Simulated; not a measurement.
The calculation's input:

```
crystal:
  lattice:
    - [-2.4106854606, -4.1754296989, 3.4231085347]
    - [4.8213709213, 0.0, 3.4231085347]
    - [-2.4106854607, 4.1754296989, 3.4231085347]
  atoms:
    - { symbol: Th, position: [0.9444333333, -0.0555666667, -0.0555666667] }
    - { symbol: Th, position: [0.3333333333, 0.3333333333, 0.3333333333] }
    - { symbol: Au, position: [0.8333333333, 0.1666666667, 0.5] }
    - { symbol: Au, position: [0.1666666667, 0.5, 0.8333333333] }
    - { symbol: Au, position: [0.5, 0.8333333333, 0.1666666667] }
    - { symbol: Au, position: [0.8333333333, 0.5, 0.1666666667] }
    - { symbol: Au, position: [0.1666666667, 0.8333333333, 0.5] }
    - { symbol: Au, position: [0.5, 0.1666666667, 0.8333333333] }
basis:
  ecutwfc: 420
kpoints:
  mp_grid: { grid: [6, 6, 6] }
hamiltonian:
  xc: pbe
scf:
  occupations: { method: gaussian, width: 0.15 }
output:
  forces: true
  stress: true
  eigenvalues: true
  write_density: true
  write_potential: true
  elf: true
  volumetric_format: npy
```

Launched as:

```sh
dft run input.yaml --threads 4 --pin off --max-ram 10240MiB --backend cpu --events-out ev --progress --plain --runs-dir out
```

Built by placing these elements on a known structure type; changed on purpose from its base cell (Th vacancy; atom 1 moved 0.167 of the way to it and +0.000 A across, host rigid); not relaxed (largest force 1.3 eV/Å); computed pressure about −2 GPa in this cell.

These are results of an electronic-structure code, DFT PBE, scalar-relativistic, plane waves, PAW, not measurements.

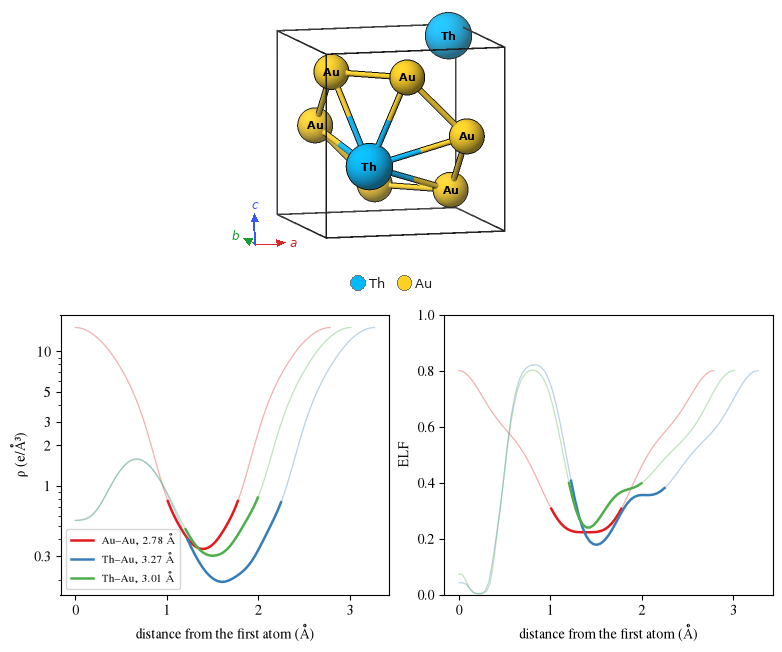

ThAu3 (distorted or defective cell). Valence charge density (pseudo) and electron localisation function along straight lines between neighbouring atoms. Thin, pale parts lie inside the atomic spheres. The structure is drawn too.

In a PAW calculation such maps are meaningful between the atoms, not at the nuclei.

Q: Compare the contacts.

A: Au–Au (2.78 Å): the density is about 0.34 e/Å³ at the midpoint; the ELF is about 0.20 at the midpoint: no localised pair shows between them.
Th–Au (3.27 Å): ρ at the midpoint is about 0.19 e/Å³; the ELF is about 0.20 at the midpoint: no localised pair shows between them.
Th–Au (3.01 Å): the density is about 0.3 e/Å³ at the midpoint; the ELF is about 0.25 at the midpoint; no shared electron pair shows on this line.

The PBE single point behind this (8 atoms in its input) took 16 s (wall time) on 4 threads of Arm Neoverse V2, with a peak memory of 0.83 GiB. The machine was shared, so the time is rough. The program was a development build.
